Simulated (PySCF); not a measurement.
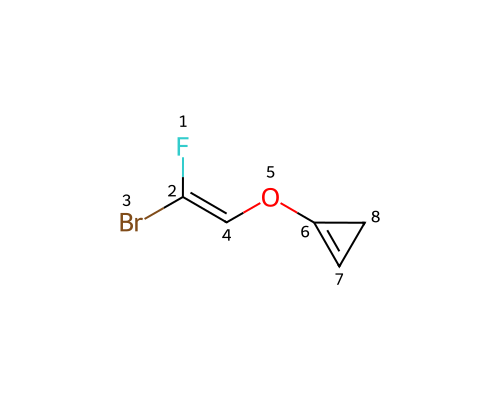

Skeletal drawing with numbered atoms; wedges and dashes mark any stereocentres. The configuration is that of a computed structure (GFN2-xTB).

Question: Assign CIP descriptors.

Answer: C2=C4: E.

Question: Give a SMILES with the stereochemistry.

Answer: F/C(Br)=C\OC1=CC1

The TDDFT CAM-B3LYP/def2-SVPD run behind this (12 atoms in its input) took 1.7 min of wall time on one thread of Arm Neoverse N1, with a peak memory of 0.98 GiB. The host was shared, so the time is rough.
